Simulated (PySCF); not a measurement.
# C2H6O (dimethyl ether) at B3LYP/STO-3G

What is the vertical ionisation energy of C2H6O (dimethyl ether) at B3LYP/STO-3G? The job is set up through a Python script.

The calculation is run with PySCF 2.14.0.

**1. The system as given**

C2H6O has 9 atoms, charge 0, and is taken as a singlet. As SMILES, `COC`. Geometry: relaxed at PBE0-D4/def2-TZVP.

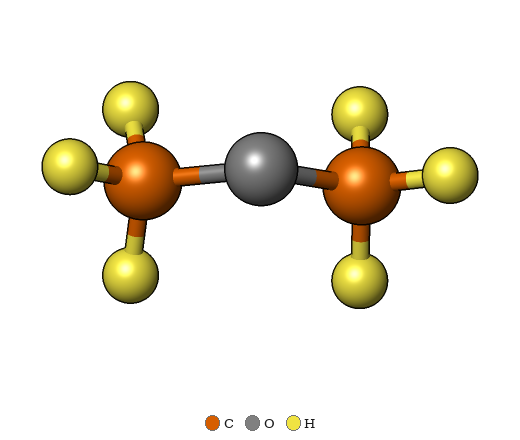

The structure, seen from a chosen angle (carbon orange, oxygen grey, hydrogen yellow).

**2. The energy at B3LYP/STO-3G**

The input, run.py:

```python
from pyscf import gto, dft

mol = gto.M(
    atom='''
C     -0.780816     1.649107    -1.219497
O      1.064634    -0.241564    -1.126239
C      0.905273    -1.677340     1.087840
H     -2.697868     0.848487    -1.168210
H     -0.535038     2.677969    -2.987638
H     -0.591352     2.980268     0.365057
H     -0.932561    -2.634278     1.247049
H      2.394132    -3.100039     1.020622
H      1.173596    -0.502629     2.780997
''',
    max_memory=1860,
    basis='sto-3g',
    charge=0,
    unit='bohr',
    verbose=3,
    spin=0,
)

mf = dft.RKS(mol, xc='b3lyp')
mf.grids.level = 4
mf.conv_tol = 1e-10
mf.kernel()
if not mf.converged:
    mf = mf.newton().run(mf.mo_coeff, mf.mo_occ)

energy = mf.e_tot
print('Final energy', energy)
```

On the command line:

```bash
$ OMP_NUM_THREADS=1 python run.py
```

Output:

```text
converged SCF energy = -153.027560888472
Final energy -153.027560888472
```

It took 2.6 s on 1 thread of Arm Neoverse V2, shared host; peak memory 0.21 GiB.

**3. The doublet cation at the same level**

The input, input.py:

```python
from pyscf import gto, dft

system = gto.Mole()
system.atom = '''
C     -0.780816     1.649107    -1.219497
O      1.064634    -0.241564    -1.126239
C      0.905273    -1.677340     1.087840
H     -2.697868     0.848487    -1.168210
H     -0.535038     2.677969    -2.987638
H     -0.591352     2.980268     0.365057
H     -0.932561    -2.634278     1.247049
H      2.394132    -3.100039     1.020622
H      1.173596    -0.502629     2.780997
'''
system.spin = 1
system.verbose = 4
system.unit = 'bohr'
system.charge = 1
system.max_memory = 1860
system.basis = 'sto-3g'
system.build()

ks = dft.UKS(system, xc='b3lyp')
ks.grids.level = 4
ks.conv_tol = 1e-10
ks.kernel()
if not ks.converged:
    ks = ks.newton().run(ks.mo_coeff, ks.mo_occ)

energy = ks.e_tot
print('E = %.10f Eh' % energy)
```

On the command line:

```bash
$ OMP_NUM_THREADS=1 python input.py
```

Output:

```text
PySCF version 2.14.0

[... 99 lines left out ...]
converged SCF energy = -152.743187184595  <S^2> = 0.75245975  2S+1 = 2.0024582
E = -152.7431871846 Eh
```

It took 4.8 s on 1 thread of Arm Neoverse V2, shared host; peak memory 0.21 GiB.

**4. Results**

At B3LYP/STO-3G:

| quantity | value |
| --- | --- |
| singlet C2H6O: total energy | -153.02756 Eh |
| singlet C2H6O: dipole moment | 1.10 D |
| singlet C2H6O: HOMO energy | -3.82 eV |
| singlet C2H6O: LUMO energy | 8.70 eV |
| singlet C2H6O: HOMO–LUMO gap | 12.52 eV |
| doublet cation: total energy | -152.74319 Eh |
| doublet cation: HOMO energy (highest over α and β) | -16.07 eV |
| doublet cation: LUMO energy (lowest over α and β) | -11.52 eV |
| doublet cation: ⟨S²⟩ | 0.752 |
| vertical ionisation energy (to the doublet cation) | 7.738 eV |

What this shows: Removing an electron at fixed nuclei costs 7.74 eV (178 kcal/mol). The negative HOMO energy of the first species, 3.82 eV, lies 3.92 eV below that difference. In a minimal basis such a difference can be off by several eV, whatever the method. Mulliken charges (doublet cation) run from -0.13 on C1 to +0.19 on H4; they depend strongly on the basis.
